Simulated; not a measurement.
**Run report: SnH4, molecular dynamics (part 1 of 2)**

- system: SnH4
- method: RKS PBE0-D4/def2-SVPD

One setting was made poor on purpose. It belongs to a series of runs on one base structure; here: dynamics from the start.

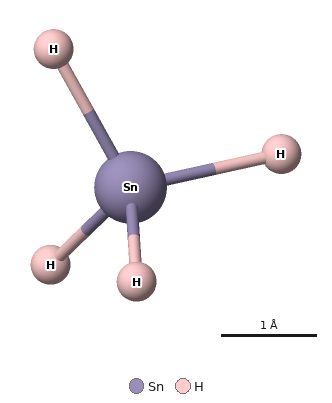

Fig. 1: The input geometry (ball-and-stick view, seen at a tilt). Sticks mark near contacts. Bond lengths as drawn: H–Sn 1.71 Å.

### Results in brief

| quantity | value |
| --- | --- |
| outcome | finished |
| mean temperature over the second half | 1857 K |
| trajectory | 40 steps, 160 fs |
| ensemble | nvt_langevin |
| temperature in the input | 2000.0 K |
| time step | 4.0 fs |
| potential energy (last step) | −5894.7227 eV |
| mean-field energy (last step) | −5894.6797 eV |
| largest force (length of the vector) (last step) | 4.326 eV/Å |
| hardware | 1 thread of Arm Neoverse V1, 24 GiB of memory available, shared host |
| wall time | 76 s |
| peak memory | 0.11 GiB |

### Notes

A deliberately poor setting: time step. So short a trajectory is not equilibrated. The logged temperature at the start can lie below the typed one, since it is counted over all degrees of freedom.

### The input
```yaml
crystal:
  periodic: [false, false, false]
  atoms:
    - { symbol: Sn, position_ang: [0.000505, 0.0, 0.000421] }
    - { symbol: H, position_ang: [6.3e-05, 0.0, 1.708606] }
    - { symbol: H, position_ang: [1.611019, 0.0, -0.568905] }
    - { symbol: H, position_ang: [-0.804894, 1.394681, -0.569161] }
    - { symbol: H, position_ang: [-0.804894, -1.394681, -0.569161] }
basis:
  gaussian: { orbitals: def2-SVPD }
hamiltonian:
  xc: pbe0
  dispersion: d4
md:
  timestep: 4.0
  n_steps: 40
  ensemble: nvt_langevin
  temperature: 2000.0
  initial_velocities: maxwell_boltzmann
  seed: 616911
  friction: 0.05
```

Launch command:
```bash
dft run input.yaml --threads 1 --pin off --max-ram 2048MiB --backend cpu --events-out ev --progress --plain --runs-dir out
```

### Output
```
Engine: dft, aarch64-unknown-linux-gnu
Functional definition: PBE0
  parameter a = 0.25
  parameter kappa = 0.804
  parameter beta = 0.06672455060314922
  exchange = (1 - a)*pbe_x(kappa = kappa, mu = beta*pi^2/3) + a*exact_x
  correlation = pbe_c(beta = beta)
786 factors; integrals over basis functions are off by at most 3.1e-4 eV
mean field evaluation 1: about -5895.2916 eV, gradient 7.7e0 eV
mean field evaluation 2: about -5895.4436 eV, gradient 3.5e0 eV
mean field evaluation 4: about -5895.4709 eV, gradient 3.0e-2 eV
mean field evaluation 8: about -5895.4711 eV, gradient 1.9e-4 eV
mean field -5895.47111180 eV, -216.6545672647 hartree, gradient 2.2e-5 eV, S^2 0.000000; 0 other end points of the search recorded, 0 dependent functions left out
the calculation of the forces begins
reference -5895.47113816 eV, -216.6545682336 hartree; 13, 13 occupied and 51, 51 virtual orbitals, 786 factors
md step     0: t =     0.00 fs  T =  1600.0 K  F+E_penalty+E_count = -5895.51358517 eV  E_kin = 1.034080 eV  (19 SCF iters)
these checks for a lower state are left out or cut short: starts, cluster_reference, orbital_swaps, neighbouring_geometries, increment
786 factors; integrals over basis functions are off by at most 2.7e-4 eV
mean field evaluation 16: about -5895.0365 eV, gradient 2.5e-4 eV
mean field -5895.03648955 eV, -216.6385951915 hartree, gradient 1.5e-5 eV, S^2 0.000000; 0 other end points of the search recorded, 0 dependent functions left out
[... from here on the field's lines of each further geometry are left out, up to the last ...]
md step     1: t =     4.00 fs  T =   846.4 K  F+E_penalty+E_count = -5895.07898904 eV  E_kin = 0.547025 eV  (21 SCF iters, 11 dispersion substeps)
md step     2: t =     8.00 fs  T =   768.3 K  F+E_penalty+E_count = -5894.82932288 eV  E_kin = 0.496523 eV  (20 SCF iters, 11 dispersion substeps)
md step     3: t =    12.00 fs  T =  1268.2 K  F+E_penalty+E_count = -5895.08796206 eV  E_kin = 0.819618 eV  (21 SCF iters, 11 dispersion substeps)
md step     4: t =    16.00 fs  T =  1317.5 K  F+E_penalty+E_count = -5894.93096496 eV  E_kin = 0.851478 eV  (23 SCF iters, 11 dispersion substeps)
md step     5: t =    20.00 fs  T =  2014.1 K  F+E_penalty+E_count = -5894.97445553 eV  E_kin = 1.301724 eV  (22 SCF iters, 11 dispersion substeps)
md step     6: t =    24.00 fs  T =  1055.5 K  F+E_penalty+E_count = -5894.46543648 eV  E_kin = 0.682139 eV  (24 SCF iters, 11 dispersion substeps)
md step     7: t =    28.00 fs  T =  2068.9 K  F+E_penalty+E_count = -5894.60116169 eV  E_kin = 1.337143 eV  (24 SCF iters, 11 dispersion substeps)
md step     8: t =    32.00 fs  T =  1900.3 K  F+E_penalty+E_count = -5894.05954379 eV  E_kin = 1.228166 eV  (24 SCF iters, 11 dispersion substeps)
md step     9: t =    36.00 fs  T =  1107.0 K  F+E_penalty+E_count = -5894.08360492 eV  E_kin = 0.715446 eV  (24 SCF iters, 11 dispersion substeps)
md step    10: t =    40.00 fs  T =  1383.7 K  F+E_penalty+E_count = -5893.93717722 eV  E_kin = 0.894286 eV  (24 SCF iters, 11 dispersion substeps)
md step    11: t =    44.00 fs  T =  2496.7 K  F+E_penalty+E_count = -5894.49356946 eV  E_kin = 1.613633 eV  (23 SCF iters, 11 dispersion substeps)
md step    12: t =    48.00 fs  T =  2865.7 K  F+E_penalty+E_count = -5894.92873797 eV  E_kin = 1.852107 eV  (24 SCF iters, 11 dispersion substeps)
md step    13: t =    52.00 fs  T =  2054.5 K  F+E_penalty+E_count = -5893.26937732 eV  E_kin = 1.327831 eV  (24 SCF iters, 11 dispersion substeps)
md step    14: t =    56.00 fs  T =  2506.5 K  F+E_penalty+E_count = -5893.32498207 eV  E_kin = 1.619939 eV  (24 SCF iters, 11 dispersion substeps)
md step    15: t =    60.00 fs  T =  2647.2 K  F+E_penalty+E_count = -5893.27405331 eV  E_kin = 1.710869 eV  (25 SCF iters, 11 dispersion substeps)
md step    16: t =    64.00 fs  T =  3041.2 K  F+E_penalty+E_count = -5894.47221875 eV  E_kin = 1.965529 eV  (20 SCF iters, 11 dispersion substeps)
md step    17: t =    68.00 fs  T =  2151.4 K  F+E_penalty+E_count = -5895.18997438 eV  E_kin = 1.390419 eV  (22 SCF iters, 13 dispersion substeps)
md step    18: t =    72.00 fs  T =  2008.2 K  F+E_penalty+E_count = -5894.35209349 eV  E_kin = 1.297889 eV  (23 SCF iters, 13 dispersion substeps)
md step    19: t =    76.00 fs  T =  3671.4 K  F+E_penalty+E_count = -5893.71954846 eV  E_kin = 2.372799 eV  (24 SCF iters, 13 dispersion substeps)
md step    20: t =    80.00 fs  T =  2051.9 K  F+E_penalty+E_count = -5892.62446624 eV  E_kin = 1.326154 eV  (25 SCF iters, 13 dispersion substeps)
md step    21: t =    84.00 fs  T =  2317.5 K  F+E_penalty+E_count = -5892.76150126 eV  E_kin = 1.497785 eV  (26 SCF iters, 13 dispersion substeps)
md step    22: t =    88.00 fs  T =  3238.6 K  F+E_penalty+E_count = -5893.83675944 eV  E_kin = 2.093088 eV  (24 SCF iters, 13 dispersion substeps)
md step    23: t =    92.00 fs  T =  1412.7 K  F+E_penalty+E_count = -5894.17496454 eV  E_kin = 0.913024 eV  (24 SCF iters, 13 dispersion substeps)
md step    24: t =    96.00 fs  T =  1809.8 K  F+E_penalty+E_count = -5894.61690791 eV  E_kin = 1.169646 eV  (22 SCF iters, 13 dispersion substeps)
md step    25: t =   100.00 fs  T =  1832.6 K  F+E_penalty+E_count = -5894.42362451 eV  E_kin = 1.184410 eV  (24 SCF iters, 13 dispersion substeps)
md step    26: t =   104.00 fs  T =  2216.2 K  F+E_penalty+E_count = -5894.75457323 eV  E_kin = 1.432300 eV  (23 SCF iters, 13 dispersion substeps)
md step    27: t =   108.00 fs  T =   979.0 K  F+E_penalty+E_count = -5894.98477103 eV  E_kin = 0.632698 eV  (22 SCF iters, 13 dispersion substeps)
md step    28: t =   112.00 fs  T =  1530.7 K  F+E_penalty+E_count = -5894.86326351 eV  E_kin = 0.989303 eV  (22 SCF iters, 13 dispersion substeps)
md step    29: t =   116.00 fs  T =  2555.4 K  F+E_penalty+E_count = -5895.16365023 eV  E_kin = 1.651532 eV  (22 SCF iters, 13 dispersion substeps)
md step    30: t =   120.00 fs  T =  2368.6 K  F+E_penalty+E_count = -5895.05100621 eV  E_kin = 1.530823 eV  (22 SCF iters, 13 dispersion substeps)
md step    31: t =   124.00 fs  T =  1608.6 K  F+E_penalty+E_count = -5895.04091115 eV  E_kin = 1.039663 eV  (22 SCF iters, 13 dispersion substeps)
md step    32: t =   128.00 fs  T =  1663.6 K  F+E_penalty+E_count = -5894.41470901 eV  E_kin = 1.075210 eV  (24 SCF iters, 13 dispersion substeps)
md step    33: t =   132.00 fs  T =   819.8 K  F+E_penalty+E_count = -5894.36142812 eV  E_kin = 0.529858 eV  (24 SCF iters, 13 dispersion substeps)
md step    34: t =   136.00 fs  T =  1114.5 K  F+E_penalty+E_count = -5894.33983505 eV  E_kin = 0.720309 eV  (21 SCF iters, 13 dispersion substeps)
md step    35: t =   140.00 fs  T =  2297.4 K  F+E_penalty+E_count = -5894.83044989 eV  E_kin = 1.484818 eV  (23 SCF iters, 13 dispersion substeps)
md step    36: t =   144.00 fs  T =  1858.9 K  F+E_penalty+E_count = -5894.60003739 eV  E_kin = 1.201390 eV  (23 SCF iters, 13 dispersion substeps)
md step    37: t =   148.00 fs  T =  1245.9 K  F+E_penalty+E_count = -5894.73831352 eV  E_kin = 0.805246 eV  (21 SCF iters, 13 dispersion substeps)
md step    38: t =   152.00 fs  T =  1667.0 K  F+E_penalty+E_count = -5894.37244883 eV  E_kin = 1.077412 eV  (23 SCF iters, 13 dispersion substeps)
md step    39: t =   156.00 fs  T =  2654.9 K  F+E_penalty+E_count = -5895.05899538 eV  E_kin = 1.715843 eV  (22 SCF iters, 13 dispersion substeps)
the calculation of the forces begins
reference -5894.67966632 eV, -216.6254821800 hartree; 13, 13 occupied and 51, 51 virtual orbitals, 786 factors
786 factors; integrals over basis functions are off by at most 3.0e-4 eV
mean field -5894.67963980 eV, -216.6254812052 hartree, gradient 1.2e-5 eV, S^2 0.000000; 1 other end points of the search recorded, 0 dependent functions left out
the calculation of the forces begins
reference -5894.67966632 eV, -216.6254821800 hartree; 13, 13 occupied and 51, 51 virtual orbitals, 786 factors
md step    40: t =   160.00 fs  T =  1759.8 K  F+E_penalty+E_count = -5894.72267346 eV  E_kin = 1.137371 eV  (19 SCF iters, 13 dispersion substeps)
```

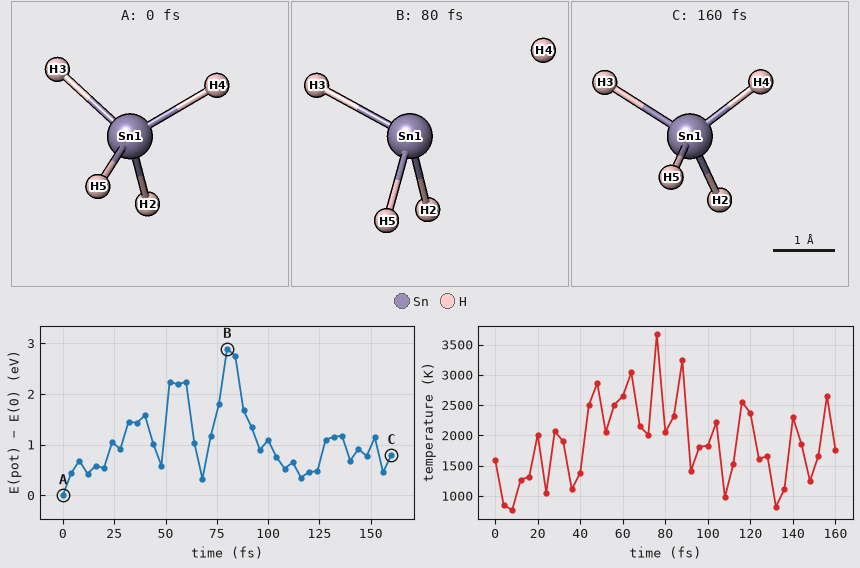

Fig. 2: Frames of the molecular dynamics (ball-and-stick, seen at an oblique angle) above the curves, on which the letters mark them. The trajectory kept here has 41 frames over 160 fs. The temperature starts at 1600 K, ranges from 768 to 3671 K and averages 1857 K over the second half. The potential energy ends 0.791 eV above its first value. After an unweighted best fit of the last frame on the first, the root-mean-square displacement is 0.20 Å.

```
Total energy: -5894.72269999 eV, -216.6270636379 hartree
Atom 0 at     0.192755     0.101208     0.104235 Å, force    -0.403674    -2.173815     2.280521 eV/Å
Atom 1 at    -1.183682     0.787275    -0.233863 Å, force    -2.148584     0.991429    -0.012131 eV/Å
Atom 2 at     0.876898    -0.135172     1.608121 Å, force    -0.074110     0.495334     0.767220 eV/Å
Atom 3 at     1.211788     0.699532    -0.836142 Å, force     2.968520     1.878929    -2.524200 eV/Å
Atom 4 at     0.212569    -1.493794    -0.292543 Å, force    -0.342152    -1.191877    -0.511411 eV/Å
Dipole moment:    -0.069739     0.125461     0.019505 e Å
```

### Trajectory as extended XYZ (Å, eV, eV/Å), 41 frames, from step=0 to step=40
```
5
Properties=species:S:1:pos:R:3:forces:R:3 step=0 time_fs=0.0 energy=-5895.51358 temperature=1600.0
Sn    0.0005    0.0000    0.0004   -0.0021   0.0000  -0.0012
H     0.0001    0.0000    1.7086    0.0003   0.0000   0.0157
H     1.6110    0.0000   -0.5689    0.0148   0.0000  -0.0050
H    -0.8049    1.3947   -0.5692   -0.0065   0.0121  -0.0048
H    -0.8049   -1.3947   -0.5692   -0.0065  -0.0121  -0.0048
5
Properties=species:S:1:pos:R:3:forces:R:3 step=1 time_fs=4.0 energy=-5895.07899 temperature=846.4
Sn    0.0039    0.0014    0.0030   -0.5035  -2.5815   0.6739
H    -0.1922   -0.1726    1.8481    0.3357   0.0681  -1.6404
H     1.5651   -0.1301   -0.6723    0.1597   0.2097   0.3102
H    -0.8205    1.3126   -0.4815   -0.5603   1.3033  -0.3426
H    -0.8353   -1.3813   -0.9349    0.5684   1.0005   0.9989
5
Properties=species:S:1:pos:R:3:forces:R:3 step=2 time_fs=8.0 energy=-5894.82932 temperature=768.3
Sn    0.0104   -0.0073    0.0107   -1.3132  -1.4641  -0.4358
H    -0.3135   -0.3192    1.8480    0.5408   0.2159  -1.7537
H     1.6515   -0.1965   -0.6690   -0.7526   0.4263   0.6714
H    -0.9884    1.3740   -0.4315    0.7150  -0.2104   0.2211
H    -0.8869   -1.3008   -1.1055    0.8099   1.0323   1.2971
5
Properties=species:S:1:pos:R:3:forces:R:3 step=3 time_fs=12.0 energy=-5895.08796 temperature=1268.2
Sn    0.0151   -0.0199    0.0181   -1.1236  -0.4081   0.1298
H    -0.3453   -0.5340    1.7454    0.4897   0.3819  -1.2894
H     1.6815   -0.2347   -0.5378   -0.6222   0.5521   0.4990
H    -1.0380    1.4299   -0.2788    1.1233  -0.6303   0.2349
H    -0.7777   -1.1283   -1.0890    0.1327   0.1044   0.4257
5
Properties=species:S:1:pos:R:3:forces:R:3 step=4 time_fs=16.0 energy=-5894.93096 temperature=1317.5
Sn    0.0205   -0.0296    0.0179   -0.7971   1.0656   2.7096
H    -0.2294   -0.7890    1.5537    0.0660   0.4089  -0.1316
H     1.5293   -0.1676   -0.4137    2.4764   0.2468  -0.4129
H    -0.7756    1.4220   -0.2186    0.0227   0.5729   0.1990
H    -0.6383   -0.9823   -0.9899   -1.7680  -2.2941  -2.3641
5
Properties=species:S:1:pos:R:3:forces:R:3 step=5 time_fs=20.0 energy=-5894.97446 temperature=2014.1
Sn    0.0248   -0.0360    0.0126    0.7158  -3.4854  -1.9677
H     0.0495   -0.9417    1.3868   -0.2794  -0.1436   1.0197
H     1.6971   -0.0195   -0.4269   -0.1492  -0.0206  -0.1101
H    -0.4609    1.4336   -0.1682   -1.1009   2.5019   0.0400
H    -0.8838   -1.1774   -1.1966    0.8137   1.1478   1.0181
5
Properties=species:S:1:pos:R:3:forces:R:3 step=6 time_fs=24.0 energy=-5894.46544 temperature=1055.5
Sn    0.0253   -0.0372    0.0064    1.0572  -0.1298  -1.6440
H     0.3203   -1.0947    1.3649   -0.6404   0.5788   0.0236
H     1.8441    0.0836   -0.3919   -1.3863  -0.2011  -0.1381
H    -0.2826    1.7992   -0.0626   -0.2145  -1.6674   0.3897
H    -1.0359   -1.1383   -1.2721    1.1840   1.4195   1.3689
5
Properties=species:S:1:pos:R:3:forces:R:3 step=7 time_fs=28.0 energy=-5894.60116 temperature=2068.9
Sn    0.0280   -0.0398    0.0002    2.0450   1.3190  -0.0289
H     0.5003   -1.1524    1.2490   -0.8455   0.4555   0.3562
H     1.7687    0.0624   -0.3530   -0.5646  -0.2210  -0.6511
H     0.0129    1.8546    0.0499   -0.6694  -1.8191   0.3660
H    -0.9935   -0.8607   -1.0962    0.0344   0.2656  -0.0423
5
Properties=species:S:1:pos:R:3:forces:R:3 step=8 time_fs=32.0 energy=-5894.05954 temperature=1900.3
Sn    0.0374   -0.0539   -0.0072    4.7820   0.9052   2.8511
H     0.6374   -1.1273    1.1427   -0.7163  -0.1029   0.9212
H     1.6726   -0.0338   -0.4591    0.4679  -0.3338  -1.2103
H     0.2467    1.5542    0.1502   -0.6562   1.3460   0.7712
H    -1.0251   -0.5385   -0.8878   -3.8775  -1.8145  -3.3332
5
Properties=species:S:1:pos:R:3:forces:R:3 step=9 time_fs=36.0 energy=-5894.08360 temperature=1107.0
Sn    0.0484   -0.0645   -0.0106    0.4161  -3.5249  -1.1880
H     0.7434   -1.1453    1.2829   -1.2741   0.5726  -0.4759
H     1.7090   -0.1567   -0.6804   -0.8285  -0.2440  -0.6454
H     0.3099    1.4496    0.2961   -0.3850   2.6904   0.8490
H    -1.5661   -0.5429   -1.1340    2.0714   0.5059   1.4603
5
Properties=species:S:1:pos:R:3:forces:R:3 step=10 time_fs=40.0 energy=-5893.93718 temperature=1383.7
Sn    0.0470   -0.0666   -0.0195    0.7824   0.2947  -0.3988
H     0.6116   -1.1238    1.4124   -1.0520   0.7748  -0.9645
H     1.6627   -0.3162   -0.9018   -1.4184   0.1727   0.1863
H     0.2335    1.7746    0.4596   -0.5303  -1.7462  -0.4014
H    -1.7192   -0.5126   -1.1903    2.2183   0.5041   1.5783
```
